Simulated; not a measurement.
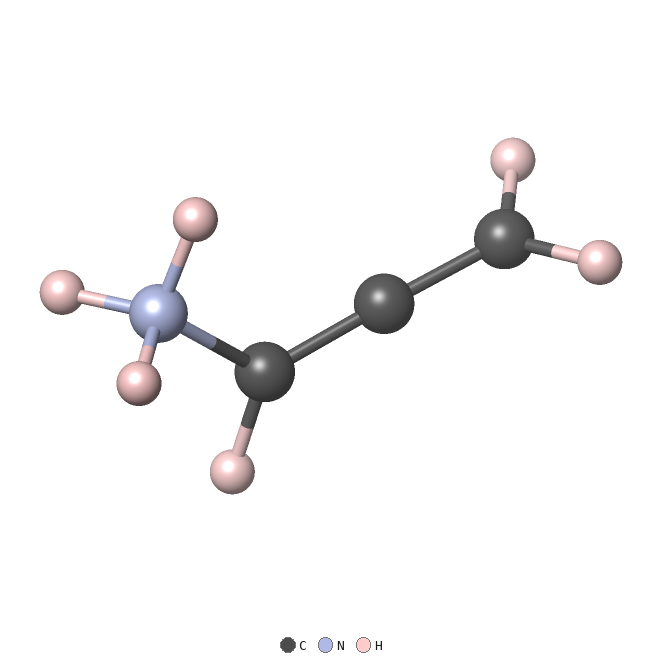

Charge +1, singlet. Computed geometry: PBE0-D4/def2-TZVP optimisation. No frequency run is at hand to confirm it as a minimum. Method: RKS PBE0-D4/def2-TZVP.

Computed properties:

The species is C3H6N(+).
- dispersion correction: −9.9 kJ/mol

Timing: the PBE0-D4/def2-TZVP run behind this (10 atoms in its input) took 24 s on 2 threads of Arm Neoverse V2. The host was shared with other jobs. The program was a development build.
